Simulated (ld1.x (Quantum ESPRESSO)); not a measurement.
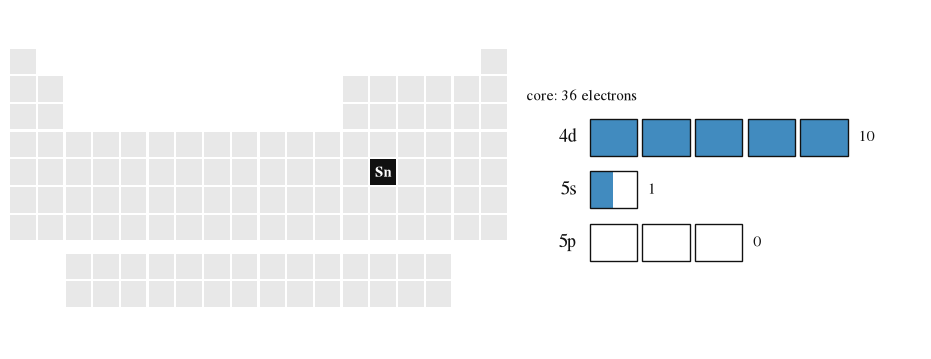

Fig. 1: Left, the place of tin in the periodic table; right, the valence shells of the reference configuration: a box for each of the 2l + 1 orbitals, shaded by the share of the shell that is filled, with the electron count at the right.

## Sn: pseudopotential generation (part 1 of 2)

Tin (Sn, Z = 50), core [Kr], reference valence 4d10 5s1 5p0 (an ion of charge +3), valence charge 14. Computed at this level: TM potential, PBE, scalar-relativistic, made with ld1.x (Quantum ESPRESSO) 7.5.

### Key numbers

- outcome: generated, with a ghost state
- cutoffs needed: 100 Ry and 160 Ry (the cutoffs, on a coarse ladder, from which the occupation-weighted sum of valence levels, in a spherical-Bessel basis at the reference potential, stays within 10 and 1 mRy of its value at 400 Ry); ghost states and empty shells don't enter this sum
- ghost test: ghost states below the valence levels: s at -212.7 eV, p at -84.4 eV (spherical-Bessel basis up to 400 Ry, 20 bohr box)
- largest excitation error: -20 meV (all-electron minus pseudo) for 4d10 5s0 5p0, out of 7 test configurations
- range over which the phases arctan(r u′/u) at the test radius agree within 0.05 rad (a looser test near the poles than one of phase shifts): s: up to about 0.8 Ry; p: up to about 3.1 Ry; d: over the whole range computed
- hardware: 1 CPU thread, shared host
- wall time: 1.1 s

### Notes

The potential has a bound ghost state, so it can't be used as it stands. The scattering phases part by more than π/2 and stay apart in s from about 2.7 Ry: a level there is either far displaced or one that only the pseudo-atom has.

### The input
```
 &input
   title='Sn', zed=50., rel=1, dft='PBE', iswitch=3,
   config='[Kr] 4d10 5s1 5p0',
   nld=3, rlderiv=2.25, eminld=-6.0, emaxld=5.0, deld=0.02
 /
 &inputp
   pseudotype=2, tm=.true., lloc=-2, rcloc=0.95,
   nlcc=.true., new_core_ps=.true., rcore=0.80,
   file_pseudopw='Sn.UPF', file_wfcaegen='ae.wfc', file_wfcncgen='nc.wfc', file_beta='beta', file_chi='chi'
 /
3
5S  1  0   1.00   0.00  2.05  2.05  0.0
5P  2  1   0.00   0.00  2.00  2.00  0.0
4D  3  2  10.00   0.00  1.10  1.10  0.0
 &test
   configts(1)='4d10 5s1 5p0'
 /
```

### Input of the test run
```
 &input
   title='Sn', zed=50., rel=1, dft='PBE', iswitch=2,
   config='[Kr] 4d10 5s1 5p0'
 /
 &test
   file_pseudo='Sn.UPF', nconf=8,
   configts(1)='4d10 5s1 5p0',
   configts(2)='4d10 5s2 5p2',
   configts(3)='4d10 5s2 5p1',
   configts(4)='4d10 5s2 5p0',
   configts(5)='4d10 5s0 5p0',
   configts(6)='4d10 5s2 5p1.5',
   configts(7)='4d10 5s1 5p3',
   configts(8)='4d10 5s1 5p2'
 /
```

Command:
```bash
ld1.x < Sn.in > Sn.out
```

### The program's output
```
     Program LD1 v.7.5
     --------------------------- All-electron run ----------------------------

     Sn
     scalar relativistic calculation

     atomic number is 50.00
     dft =PBE   lsd =0 sic =0 latt =0  beta=0.20 tr2=1.0E-14
     Exchange-correlation= PBE
                           (   1   4   3   4   0   0   0)
     mesh =1243 r(mesh) = 100.78374 a.u. xmin = -7.00 dx = 0.01250
     1 Ry =  13.60569312 eV, c = 137.03599908

     n l     nl                  e(Ry)          e(Ha)          e(eV)
     1 0     1S 1( 2.00)     -2134.7126     -1067.3563    -29044.2440
     2 0     2S 1( 2.00)      -324.1140      -162.0570     -4409.7950
     2 1     2P 1( 6.00)      -291.1768      -145.5884     -3961.6621
     3 0     3S 1( 2.00)       -64.3031       -32.1516      -874.8884
     3 1     3P 1( 6.00)       -53.5401       -26.7700      -728.4502
     4 0     4S 1( 2.00)       -12.0126        -6.0063      -163.4392
     4 1     4P 1( 6.00)        -8.7600        -4.3800      -119.1860
     3 2     3D 1(10.00)       -36.9739       -18.4869      -503.0551
     4 2     4D 1(10.00)        -4.0471        -2.0235       -55.0631
     5 0     5S 1( 1.00)        -2.6431        -1.3216       -35.9614
     5 1     5P 1( 0.00)        -1.9696        -0.9848       -26.7981

     final scf error:  1.1E-15 reached in  22 iterations

     Etot =  -12350.603760 Ry,   -6175.301880 Ha, -168038.524645 eV

     Ekin =   12895.374589 Ry,    6447.687295 Ha,  175450.509369 eV
     Encl =  -29764.581110 Ry,  -14882.290555 Ha, -404967.756523 eV
     Eh   =    4846.613800 Ry,    2423.306900 Ha,   65941.540048 eV
     Exc  =    -328.011039 Ry,    -164.005520 Ha,   -4462.817539 eV

     normalization and overlap integrals

     s(1S/1S) =  1.000000  <r> =   0.0291  <r2> =    0.0011  r(max) =   0.0188
     s(2S/2S) =  1.000000  <r> =   0.1255  <r2> =    0.0186  r(max) =   0.1054
     s(2P/2P) =  1.000000  <r> =   0.1096  <r2> =    0.0147  r(max) =   0.0853
     s(3S/3S) =  1.000000  <r> =   0.3393  <r2> =    0.1316  r(max) =   0.3090
     s(3P/3P) =  1.000000  <r> =   0.3377  <r2> =    0.1323  r(max) =   0.3013
     s(4S/4S) =  1.000000  <r> =   0.8183  <r2> =    0.7575  r(max) =   0.7412
     s(4P/4P) =  1.000000  <r> =   0.8847  <r2> =    0.8939  r(max) =   0.7890
     s(3D/3D) =  1.000000  <r> =   0.3146  <r2> =    0.1175  r(max) =   0.2498
     s(4D/4D) =  1.000000  <r> =   1.0806  <r2> =    1.3775  r(max) =   0.8829
     s(5S/5S) =  1.000000  <r> =   2.1212  <r2> =    5.0453  r(max) =   1.8926
     s(5P/5P) =  1.000000  <r> =   2.4876  <r2> =    6.9522  r(max) =   2.1989

     ------------------------ End of All-electron run ------------------------

     --------------------- Generating NC pseudopotential ---------------------

      Generating local potential from pseudized AE potential:
      Matching radius rcloc =   0.9500
      Enforcing V''(0)=0 (lloc=-2)

      Local pseudo, rcloc= 0.940 Estimated cut-off energy=    35.45 Ry

      Computing core charge for nlcc:

       r > 0.81 : true rho core
      Core charge pseudized with two Bessel functions
      Integrated core pseudo-charge :  11.32

      Wfc   5S  rcut= 2.040  Using Troullier-Martins method

      Wfc   5P  rcut= 1.990  Using Troullier-Martins method

      Wfc   4D  rcut= 1.092  Using Troullier-Martins method

     ------------------- End of pseudopotential generation -------------------

     --------------------------- All-electron run ----------------------------

     Sn
     scalar relativistic calculation

     atomic number is 50.00
     dft =PBE   lsd =0 sic =0 latt =0  beta=0.20 tr2=1.0E-14
     Exchange-correlation= PBE
                           (   1   4   3   4   0   0   0)
     mesh =1243 r(mesh) = 100.78374 a.u. xmin = -7.00 dx = 0.01250
     1 Ry =  13.60569312 eV, c = 137.03599908

     n l     nl                  e(Ry)          e(Ha)          e(eV)
     1 0     1S 1( 2.00)     -2134.7126     -1067.3563    -29044.2440
     2 0     2S 1( 2.00)      -324.1140      -162.0570     -4409.7950
     2 1     2P 1( 6.00)      -291.1768      -145.5884     -3961.6621
     3 0     3S 1( 2.00)       -64.3031       -32.1516      -874.8884
     3 1     3P 1( 6.00)       -53.5401       -26.7700      -728.4502
     4 0     4S 1( 2.00)       -12.0126        -6.0063      -163.4392
     4 1     4P 1( 6.00)        -8.7600        -4.3800      -119.1860
     3 2     3D 1(10.00)       -36.9739       -18.4869      -503.0551
     4 2     4D 1(10.00)        -4.0471        -2.0235       -55.0631
     5 0     5S 1( 1.00)        -2.6431        -1.3216       -35.9614
     5 1     5P 1( 0.00)        -1.9696        -0.9848       -26.7981

     final scf error:  1.1E-15 reached in  22 iterations

     Etot =  -12350.603760 Ry,   -6175.301880 Ha, -168038.524645 eV

     Ekin =   12895.374589 Ry,    6447.687295 Ha,  175450.509369 eV
     Encl =  -29764.581110 Ry,  -14882.290555 Ha, -404967.756523 eV
     Eh   =    4846.613800 Ry,    2423.306900 Ha,   65941.540048 eV
     Exc  =    -328.011039 Ry,    -164.005520 Ha,   -4462.817539 eV

     normalization and overlap integrals

     s(1S/1S) =  1.000000  <r> =   0.0291  <r2> =    0.0011  r(max) =   0.0188
     s(2S/2S) =  1.000000  <r> =   0.1255  <r2> =    0.0186  r(max) =   0.1054
     s(2P/2P) =  1.000000  <r> =   0.1096  <r2> =    0.0147  r(max) =   0.0853
     s(3S/3S) =  1.000000  <r> =   0.3393  <r2> =    0.1316  r(max) =   0.3090
     s(3P/3P) =  1.000000  <r> =   0.3377  <r2> =    0.1323  r(max) =   0.3013
     s(4S/4S) =  1.000000  <r> =   0.8183  <r2> =    0.7575  r(max) =   0.7412
     s(4P/4P) =  1.000000  <r> =   0.8847  <r2> =    0.8939  r(max) =   0.7890
     s(3D/3D) =  1.000000  <r> =   0.3146  <r2> =    0.1175  r(max) =   0.2498
     s(4D/4D) =  1.000000  <r> =   1.0806  <r2> =    1.3775  r(max) =   0.8829
     s(5S/5S) =  1.000000  <r> =   2.1212  <r2> =    5.0453  r(max) =   1.8926
     s(5P/5P) =  1.000000  <r> =   2.4876  <r2> =    6.9522  r(max) =   2.1989

     ------------------------ End of All-electron run ------------------------

     Computing logarithmic derivative in   2.24061
     Computing logarithmic derivative in   2.24061
     Computing the partial wave expansion
     R is outside the sphere for l=    0 j= 0.00
     R is outside the sphere for l=    1 j= 0.00
     R is outside the sphere for l=    2 j= 0.00

     ---------------------- Testing the pseudopotential ----------------------

     Sn
     scalar relativistic calculation

     atomic number is 50.00   valence charge is 14.00
     dft =PBE   lsd =0 sic =0 latt =0  beta=0.20 tr2=1.0E-14
     mesh =1243 r(mesh) = 100.78374 xmin = -7.00 dx = 0.01250

     n l     nl             e AE (Ry)        e PS (Ry)    De AE-PS (Ry)
     3 2     4D   1(10.00)       -4.04706       -4.04708        0.00002
     1 0     5S   1( 1.00)       -2.64311       -2.64312        0.00001
     2 1     5P   1( 0.00)       -1.96962       -1.96962       -0.00000

     eps = 1.1E-15  iter =  4

     Etot =  -12350.603760 Ry,   -6175.301880 Ha, -168038.524645 eV
     Etotps =  -157.155815 Ry,     -78.577907 Ha,   -2138.213789 eV

     Ekin =     103.130311 Ry,      51.565155 Ha,    1403.159362 eV
     Encl =    -311.169884 Ry,    -155.584942 Ha,   -4233.681956 eV
     Ehrt =      93.490428 Ry,      46.745214 Ha,    1272.002072 eV
     Ecxc =     -44.563706 Ry,     -22.281853 Ha,    -606.320115 eV
     (Ecc =     -22.847022 Ry,     -11.423511 Ha,    -310.849565 eV)
     Epseu=       1.957037 Ry,       0.978519 Ha,      26.626848 eV

     ---------------------- End of pseudopotential test ----------------------
```

### Output of the test run (extracts)
```
     ---------------------- Testing the pseudopotential ----------------------

     Sn
     scalar relativistic calculation

     atomic number is 50.00   valence charge is 14.00
     dft =PBE   lsd =0 sic =0 latt =0  beta=0.20 tr2=1.0E-14
     mesh =1243 r(mesh) = 100.78374 xmin = -7.00 dx = 0.01250

     n l     nl             e AE (Ry)        e PS (Ry)    De AE-PS (Ry)
     3 2     4D   1(10.00)       -4.04706       -4.04708        0.00002
     1 0     5S   1( 1.00)       -2.64311       -2.64312        0.00001
     2 1     5P   1( 0.00)       -1.96962       -1.96962       -0.00000

     eps = 3.0E-15  iter =  4

     Etot =  -12350.603760 Ry,   -6175.301880 Ha, -168038.524645 eV
     Etotps =  -157.155816 Ry,     -78.577908 Ha,   -2138.213801 eV

     Ekin =     103.130310 Ry,      51.565155 Ha,    1403.159356 eV
     Encl =    -311.169885 Ry,    -155.584943 Ha,   -4233.681967 eV
     Ehrt =      93.490428 Ry,      46.745214 Ha,    1272.002077 eV
     Ecxc =     -44.563707 Ry,     -22.281853 Ha,    -606.320116 eV
     (Ecc =     -22.847022 Ry,     -11.423511 Ha,    -310.849565 eV)
     Epseu=       1.957037 Ry,       0.978519 Ha,      26.626849 eV

     ---------------------- End of pseudopotential test ----------------------

     ---------------------- Testing the pseudopotential ----------------------

     Sn
     scalar relativistic calculation

     atomic number is 50.00   valence charge is 14.00
     dft =PBE   lsd =0 sic =0 latt =0  beta=0.20 tr2=1.0E-14
     mesh =1243 r(mesh) = 100.78374 xmin = -7.00 dx = 0.01250

     n l     nl             e AE (Ry)        e PS (Ry)    De AE-PS (Ry)
     3 2     4D   1(10.00)       -1.89914       -1.91285        0.01370  !
     1 0     5S   1( 2.00)       -0.77532       -0.77552        0.00019
     2 1     5P   1( 2.00)       -0.27151       -0.27173        0.00022

     eps = 9.1E-15  iter = 11

     Etot =  -12354.410875 Ry,   -6177.205437 Ha, -168090.323077 eV
     Etotps =  -160.963668 Ry,     -80.481834 Ha,   -2190.022271 eV
     dEtot_ae =      -3.807115 Ry
     dEtot_ps =      -3.807852 Ry,   Delta E=       0.000738 Ry

     Ekin =     103.084721 Ry,      51.542360 Ha,    1402.539079 eV
     Encl =    -340.850165 Ry,    -170.425082 Ha,   -4637.502745 eV
     Ehrt =     119.653833 Ry,      59.826917 Ha,    1627.973334 eV
     Ecxc =     -46.017440 Ry,     -23.008720 Ha,    -626.099171 eV
     (Ecc =     -22.847022 Ry,     -11.423511 Ha,    -310.849565 eV)
     Epseu=       3.165383 Ry,       1.582692 Ha,      43.067231 eV

     ---------------------- End of pseudopotential test ----------------------

     ---------------------- Testing the pseudopotential ----------------------

     Sn
     scalar relativistic calculation

     atomic number is 50.00   valence charge is 14.00
     dft =PBE   lsd =0 sic =0 latt =0  beta=0.20 tr2=1.0E-14
     mesh =1243 r(mesh) = 100.78374 xmin = -7.00 dx = 0.01250

     n l     nl             e AE (Ry)        e PS (Ry)    De AE-PS (Ry)
     3 2     4D   1(10.00)       -2.48469       -2.49602        0.01134  !
     1 0     5S   1( 2.00)       -1.30909       -1.30906       -0.00002
     2 1     5P   1( 1.00)       -0.75374       -0.75387        0.00013

     eps = 8.2E-16  iter =  9

     Etot =  -12353.905608 Ry,   -6176.952804 Ha, -168083.448573 eV
     Etotps =  -160.458098 Ry,     -80.229049 Ha,   -2183.143642 eV
     dEtot_ae =      -3.301848 Ry
     dEtot_ps =      -3.302282 Ry,   Delta E=       0.000435 Ry

     Ekin =     102.912279 Ry,      51.456139 Ha,    1400.192883 eV
     Encl =    -332.722456 Ry,    -166.361228 Ha,   -4526.919633 eV
     Ehrt =     111.911732 Ry,      55.955866 Ha,    1522.636678 eV
     Ecxc =     -45.622740 Ry,     -22.811370 Ha,    -620.729004 eV
     (Ecc =     -22.847022 Ry,     -11.423511 Ha,    -310.849565 eV)
     Epseu=       3.063088 Ry,       1.531544 Ha,      41.675434 eV

     ---------------------- End of pseudopotential test ----------------------
```

(Continued in part 2.)
